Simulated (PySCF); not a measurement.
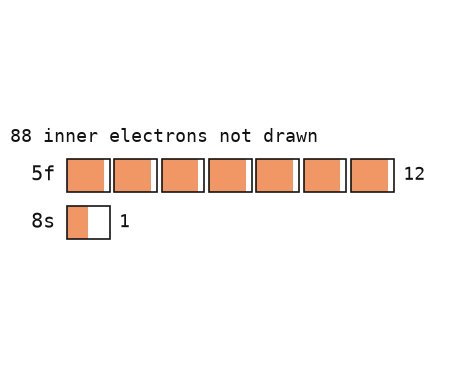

Figure 1. The outer shells of the nominal configuration: a box for each of the 2l + 1 orbitals, shaded by the share of the shell that is filled, with the electron count at the right.

## Run report: Md, atomic calculation

Md, configuration 1s2 2s2 2p6 3s2 3p6 3d10 4s2 4p6 4d10 4f14 5s2 5p6 5d10 5f12 6s2 6p6 7s2 8s1, multiplicity 4. Computed at this level: unrestricted HF, cc-pVDZ-X2C, spin-free X2C-1e, Gaussian nucleus (PySCF).

**Input**
```python
from pyscf import gto, scf, dft, mp, cc
import basis_set_exchange as bse
mol = gto.M(atom="Md 0 0 0", charge=0, spin=3, symmetry="D2h",
            basis=gto.basis.parse(bse.get_basis("cc-pVDZ-X2C", elements=["Md"], fmt="nwchem")),
            nucmod="G")
mf = scf.UHF(mol).sfx2c1e()
mf.irrep_nelec = {'Ag': (14, 13), 'B1g': (3, 3), 'B2g': (3, 3), 'B3g': (3, 3), 'Au': (2, 2), 'B1u': (9, 9), 'B2u': (9, 9), 'B3u': (9, 7)}
mf.kernel()
```

The script is an equivalent of what the driver set up; the driver started from orbitals of its own, so the log can be shorter than this script's would be, and it computed the properties (radii, ⟨L²⟩, response) afterwards. It held the occupations shell by shell, which the script's counts by irreducible representation don't always enforce.

**Log (extracts)**
```
damping factor = 0
level_shift factor = 0
DIIS = <class 'pyscf.scf.diis.CDIIS'>
diis_start_cycle = 1
diis_space = 10
diis_damp = 0
SCF conv_tol = 1e-09
SCF conv_tol_grad = None
number electrons alpha = 52  beta = 49
cycle= 1 E= -35635.0936481496  delta_E= -0.00696  |g|= 0.0239  |ddm|= 0.211
cycle= 2 E= -35635.0943051205  delta_E= -0.000657  |g|= 0.00964  |ddm|= 0.276
cycle= 3 E= -35635.0972645905  delta_E= -0.00296  |g|= 0.0202  |ddm|= 0.78
cycle= 4 E= -35635.0937260007  delta_E= 0.00354  |g|= 0.00435  |ddm|= 1.05
cycle= 5 E= -35635.0936393595  delta_E= 8.66e-05  |g|= 0.00178  |ddm|= 0.153
cycle= 6 E= -35635.0936436309  delta_E= -4.27e-06  |g|= 0.00104  |ddm|= 0.0327
cycle= 7 E= -35635.0936450755  delta_E= -1.44e-06  |g|= 0.000535  |ddm|= 0.0248
cycle= 8 E= -35635.0936475561  delta_E= -2.48e-06  |g|= 0.000587  |ddm|= 0.014
cycle= 9 E= -35635.0936460374  delta_E= 1.52e-06  |g|= 0.000456  |ddm|= 0.0103
cycle= 10 E= -35635.093646225  delta_E= -1.88e-07  |g|= 0.000251  |ddm|= 0.0153
cycle= 11 E= -35635.0936466425  delta_E= -4.17e-07  |g|= 0.000143  |ddm|= 0.00762
cycle= 12 E= -35635.0936467474  delta_E= -1.05e-07  |g|= 3.95e-05  |ddm|= 0.0069
cycle= 13 E= -35635.0936467489  delta_E= -1.49e-09  |g|= 7.29e-06  |ddm|= 0.00203
cycle= 14 E= -35635.0936467487  delta_E= 1.02e-10  |g|= 5.13e-07  |ddm|= 0.000188
converged SCF energy = -35635.0936467487  <S^2> = 3.7524529  2S+1 = 4.0012263
```

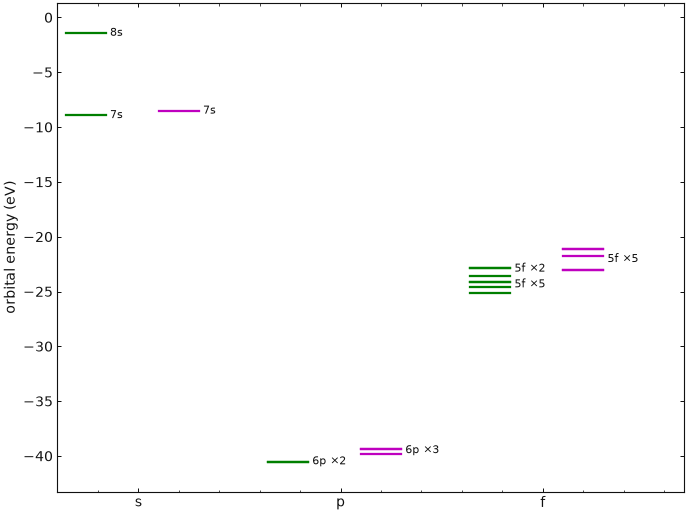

Figure 2. Orbital energies of the mean field, from the top down to −40.5 eV, by angular momentum, α spin at the left of each column and β at the right; ×n counts the orbitals under one label. The highest filled orbital is 8s α at −1.42 eV, the lowest empty one p α at −0.274 eV.

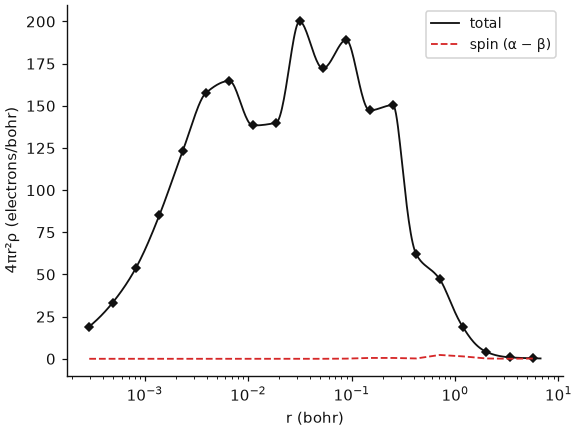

Figure 3. Spherically averaged radial density 4πr²ρ of the mean field and its spin part; markers are the stored points, which are sparse, and the line is a monotone interpolation between them. The largest stored value is 200 electrons/bohr at r = 0.031 bohr. Root-mean-square radii of the shells: 5d 0.781, 5f 1.13, 6s 1.31, 6p 1.63, 7s 3.70, 8s 7.14 bohr.

**Results in brief**

- outcome: converged
- total energy: −35635.0936 hartree
- ⟨S²⟩: 3.752
- ⟨L²⟩: 24.03
- SCF iterations: 14
- hardware: 1 CPU thread, shared host
- CPU time: 41 s (integrals apart)

**Remarks**

Radii and densities are those of the two-component orbitals, without the picture-change correction, so the innermost s shells come out slightly too small (about 1 % for 1s near Z = 40, more for heavier atoms). This is not the ground configuration of the species. ⟨L²⟩ departs from that of the intended term, so the determinant mixes terms.
